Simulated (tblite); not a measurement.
Run report: CH₅FNSi, frequency calculation

CH₅FNSi, multiplicity 2, computed with GFN2-xTB, U-SCC (tblite 0.8.0).

The geometry was optimised with GFN2-xTB.

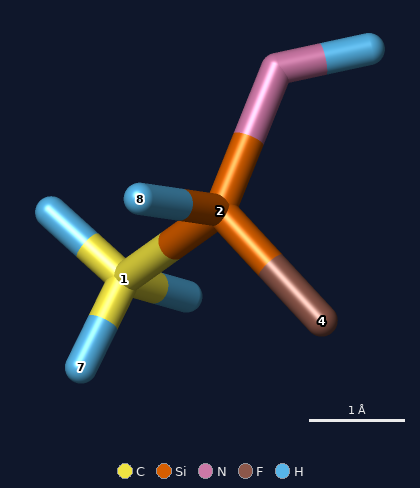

Figure 1. The input geometry (stick view, seen at a tilt; atoms are numbered from 1 in the order of the input).

## Input file (run.py)
```python
"""GFN2-xTB harmonic vibrations"""
import json
import numpy as np
from tblite.interface import Calculator
from tblite.interface import symbols_to_numbers
from ase.data import atomic_masses

symbols = list(map(str, np.loadtxt("start.xyz", skiprows=2, usecols=0, dtype=str, ndmin=1)))
numbers = np.array(symbols_to_numbers(symbols))
positions = np.loadtxt("start.xyz", skiprows=2, usecols=(1, 2, 3), ndmin=2) / 0.52917721

calc = Calculator("GFN2-xTB", numbers, positions, charge=0, uhf=1)
calc.set("verbosity", 0)
calc.set("accuracy", 0.01)
calc.add("spin-polarization", 1.0)
res = calc.singlepoint()
h = 0.005  # bohr
n = positions.size
H, D = np.zeros((n, n)), np.zeros((n, 3))
for a in range(n):
    g, d = [], []
    for sign in (1, -1):
        x = positions.ravel().copy()
        x[a] += sign * h
        calc.update(x.reshape(-1, 3))
        y = calc.singlepoint()
        g.append(y.get('gradient').ravel())
        d.append(y.get('dipole'))
    H[a], D[a] = (g[0] - g[1]) / (2 * h), (d[0] - d[1]) / (2 * h)
mass = np.repeat(atomic_masses[numbers], 3)
H = (H + H.T) / 2 / np.sqrt(np.outer(mass, mass))
# project out translations and rotations
com = positions - atomic_masses[numbers] @ positions / atomic_masses[numbers].sum()
T = [np.tile(v, len(numbers)) for v in np.eye(3)] + [np.cross(com, v).ravel() for v in np.eye(3)]
U, sv, _ = np.linalg.svd((np.array(T) * np.sqrt(mass)).T)
Q = U[:, (sv > 1e-3 * sv.max()).sum():]
w, V = np.linalg.eigh(Q.T @ H @ Q)
freq = np.sign(w) * np.sqrt(np.abs(w)) * 5140.487
inten = (((Q @ V).T / np.sqrt(mass)) @ D) ** 2
inten = inten.sum(axis=1) * 974.88
print(f"E = {res.get('energy'):.8f} Eh, max gradient {np.abs(res.get('gradient')).max():.2e} Eh/bohr")
print("mode   frequency/cm^-1   IR/(km/mol)")
for i, (v, s) in enumerate(zip(freq, inten), 1):
    print(f"{i:4d} {v:14.2f} {s:14.3f}")
zpe = freq[freq > 0].sum() / 2 / 219474.63
print(f"imaginary modes: {(freq < -10).sum()}, zero-point energy {zpe:.6f} Eh = {zpe * 27.211386:.4f} eV")
out = {k: np.asarray(res.get(k)).tolist() for k in ("energy", "gradient", "charges", "dipole", "orbital-energies", "orbital-occupations")}
out.update(symbols=symbols, positions=(positions * 0.529177210903).tolist(), frequencies=freq.tolist(), intensities=inten.tolist(), zpe=zpe)
json.dump(out, open("results.json", "w"))
```

## File start.xyz
```
9

C     -0.385876     1.113430    -0.369472
Si    -0.153713    -0.702986     0.199251
N      1.296713    -0.809159     1.021821
F     -0.320674    -1.588704    -1.150384
H      0.384601     1.386347    -1.080999
H     -0.328909     1.775138     0.484376
H     -1.356710     1.214789    -0.840841
H     -1.260634    -1.113253     1.047264
H      2.125202    -1.275603     0.688984
```

Run on 1 thread of Intel Xeon @ 2.70GHz, 189 GiB of memory available, shared host.

Launch command:
```bash
python run.py
```

## Output
```
E = -14.06693954 Eh, max gradient 2.57e-05 Eh/bohr
mode   frequency/cm^-1   IR/(km/mol)
   1          95.83          0.029
   2         165.37          2.545
   3         183.69          3.191
   4         221.54         10.961
   5         324.05        176.331
   6         539.78         18.367
   7         612.39         43.266
   8         672.93         25.623
   9         689.84        139.584
  10         765.62        145.207
  11         808.76         26.828
  12         816.09        133.344
  13         994.33        112.100
  14        1300.31         63.935
  15        1454.90          1.985
  16        1465.49          2.303
  17        2308.10         99.755
  18        3055.72         12.800
  19        3065.71         12.775
  20        3088.96         16.062
  21        3458.25          0.141
imaginary modes: 0, zero-point energy 0.059432 Eh = 1.6172 eV
```

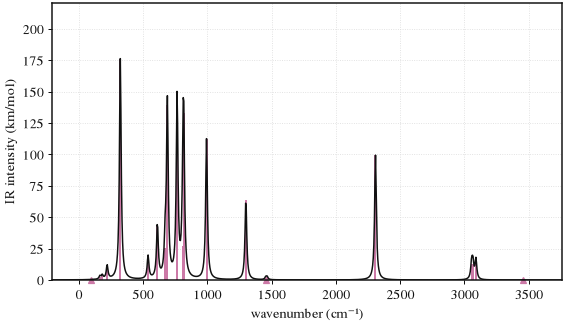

Figure 2. Harmonic infrared spectrum, unscaled: sticks (degenerate modes added up, dark ones marked on the axis) with a Lorentzian envelope of 16 cm⁻¹ full width, scaled to the tallest stick. 21 modes from 96 to 3458 cm⁻¹, none imaginary. The strongest line is at 324 cm⁻¹ (176 km/mol).

## Summary

```tsv
quantity	value
outcome	converged
total energy	−14.066940 hartree
basis functions	26
largest force	0.002 eV/Å
zero-point energy	0.059432 hartree
dipole moment	1.27 D
wavenumbers, lowest and highest	96 and 3458 cm⁻¹
wall time	0.59 s
peak memory	0.067 GiB
```
